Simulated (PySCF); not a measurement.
# Si2P2H5F: NMR shielding calculation

The run: NMR shielding calculation of Si2P2H5F. Method and program: GIAO PBE0/pcSseg-1 NMR shielding, non-relativistic, gas phase (PySCF 2.14.0).

The geometry comes from this level: GFN2-xTB. It belongs to a series of runs on one base structure; here: PBE0/pcSseg-1; guess huckel; level_shift 0.3. Figures and captions count atoms from 1; the log counts them from 0 in places.

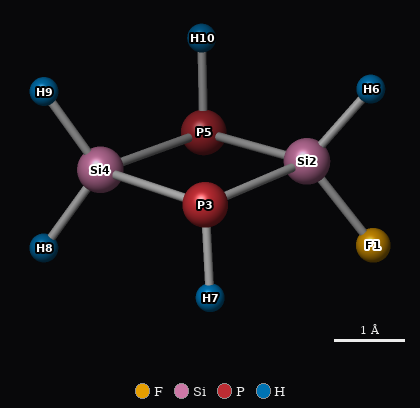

Fig. 1: The structure as given in the input (ball-and-stick view, seen at a tilt; atoms are numbered from 1 in the order of the input). Bond lengths as drawn: F–Si 1.61 Å, H–P 1.38 Å, H–Si 1.45 to 1.46 Å and P–Si 2.26 to 2.28 Å.

## Summary

| quantity | value |
| --- | --- |
| outcome | converged |
| total energy | −1363.964226 hartree |
| HOMO | −6.97 eV |
| LUMO | −1.11 eV |
| dipole moment | 1.71 D |
| isotropic shielding, F | 342.0 ppm |
| isotropic shielding, Si | 318.2 to 426.5 ppm |
| isotropic shielding, P | 521.8 to 532.5 ppm |
| isotropic shielding, H | 25.6 to 28.4 ppm |
| hardware | 1 CPU thread, shared host |
| wall time | 14 s |
| peak memory | 0.66 GiB |

## Notes

Settings noted for this run: PBE0/pcSseg-1; guess huckel; level_shift 0.3.

## Input file
```
{"job": {"kind": "nmr", "xc": "PBE0", "basis": "pcSseg-1", "pop": false, "scf": {"guess": "huckel", "level_shift": 0.3}}, "charge": 0, "multiplicity": 1}
F     -0.608386    -2.551067    -0.654454
Si    -0.168921    -1.401078     0.389289
P     -1.630194     0.333031     0.411819
Si     0.184147     1.482636    -0.333603
P      1.613158    -0.287788    -0.437362
H     -0.042280    -2.104635     1.654094
H     -2.130218     0.062505    -0.849602
H      0.020393     2.067440    -1.663266
H      0.573748     2.481251     0.661092
H      2.197437    -0.077642     0.799465
```

The first line tells a small driver script what to run in PySCF; the rest is the geometry in Å.

Launch command:
```bash
OMP_NUM_THREADS=1 python <driver script> task.json out
```

## What the program printed
```
final grid: 86168 points
cycle   1  E = -1363.7030479648  dE = -9.321e-01  |g| = 1.168e+00  |ddm| = 2.927e+00
cycle   2  E = -1363.8263181150  dE = -1.233e-01  |g| = 1.011e+00  |ddm| = 1.545e+00
cycle   3  E = -1363.9504564334  dE = -1.241e-01  |g| = 2.153e-01  |ddm| = 3.586e-01
cycle   4  E = -1363.9633194321  dE = -1.286e-02  |g| = 3.888e-02  |ddm| = 2.163e-01
cycle   5  E = -1363.9640444996  dE = -7.251e-04  |g| = 1.242e-02  |ddm| = 8.204e-02
cycle   6  E = -1363.9641740341  dE = -1.295e-04  |g| = 5.480e-03  |ddm| = 3.739e-02
cycle   7  E = -1363.9642088529  dE = -3.482e-05  |g| = 3.064e-03  |ddm| = 1.995e-02
cycle   8  E = -1363.9642199141  dE = -1.106e-05  |g| = 1.634e-03  |ddm| = 1.155e-02
cycle   9  E = -1363.9642237091  dE = -3.795e-06  |g| = 9.485e-04  |ddm| = 6.882e-03
cycle  10  E = -1363.9642250258  dE = -1.317e-06  |g| = 5.284e-04  |ddm| = 4.075e-03
cycle  11  E = -1363.9642254672  dE = -4.414e-07  |g| = 3.141e-04  |ddm| = 2.415e-03
cycle  12  E = -1363.9642256163  dE = -1.492e-07  |g| = 1.824e-04  |ddm| = 1.403e-03
cycle  13  E = -1363.9642256669  dE = -5.052e-08  |g| = 1.078e-04  |ddm| = 8.220e-04
cycle  14  E = -1363.9642256839  dE = -1.702e-08  |g| = 6.215e-05  |ddm| = 4.736e-04
cycle  15  E = -1363.9642256896  dE = -5.678e-09  |g| = 3.639e-05  |ddm| = 2.748e-04
cycle  16  E = -1363.9642256915  dE = -1.902e-09  |g| = 2.108e-05  |ddm| = 1.587e-04
cycle  17  E = -1363.9642256921  dE = -6.248e-10  |g| = 1.269e-05  |ddm| = 9.092e-05
level shift removed, Fock matrix diagonalised once more
converged SCF energy = -1363.9642256921

GIAO shielding tensors (ppm)
atom      isotropic    diamagn.    paramagn.     s11        s22        s33       span
  0 F      342.030     467.258    -125.228    289.325    354.831    381.933     92.608
  1 Si     318.225     877.142    -558.917    240.480    288.190    426.004    185.524
  2 P      532.504     968.614    -436.110    333.816    596.864    666.831    333.015
  3 Si     426.539     880.459    -453.921    382.984    426.241    470.391     87.406
  4 P      521.806     968.459    -446.654    303.278    594.193    667.946    364.668
  5 H       25.573      28.508      -2.935     21.705     24.349     30.665      8.960
  6 H       28.445      30.688      -2.242     25.416     26.082     33.839      8.423
  7 H       26.994      29.169      -2.175     24.006     24.191     32.784      8.778
  8 H       27.065      29.231      -2.166     24.438     24.519     32.239      7.800
  9 H       28.426      30.506      -2.080     24.705     26.217     34.356      9.650
```

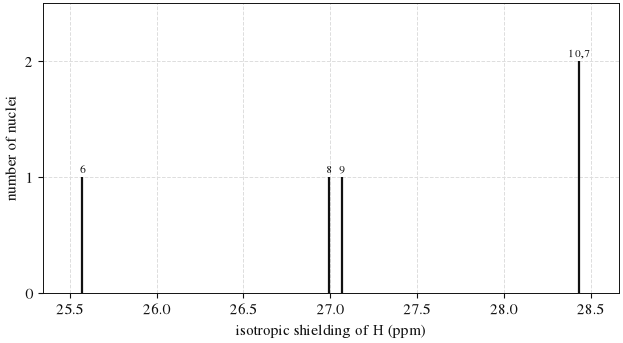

Fig. 2: Isotropic shieldings of the hydrogen nuclei in this fixed geometry, labelled by atom number; shielding grows to the right, so chemical shift grows to the left. The least shielded is H6 (25.6 ppm), the most shielded H7 (28.4 ppm).

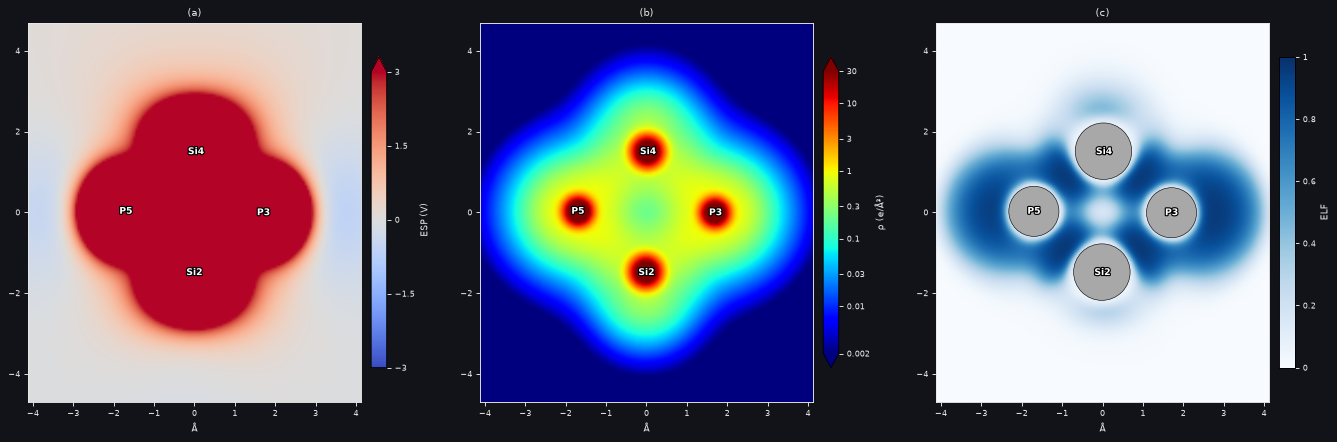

Fig. 3: (a) molecular electrostatic potential; (b) electron density; (c) ELF on the plane of atoms Si2, P5 and Si4. Grey discs, where drawn, cover atomic cores.

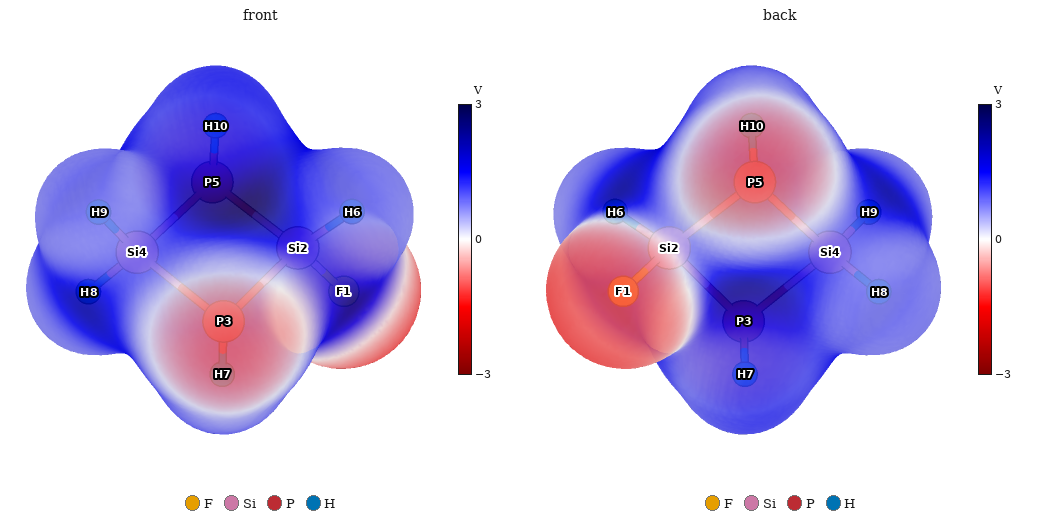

Fig. 4: The molecular electrostatic potential painted on the density surface at 0.004 e/bohr³, seen face on and from behind; red is negative and blue positive. Its dipole moment is 1.71 D.

Hardware used: one thread of AMD EPYC 9R14. The machine was shared with other jobs.
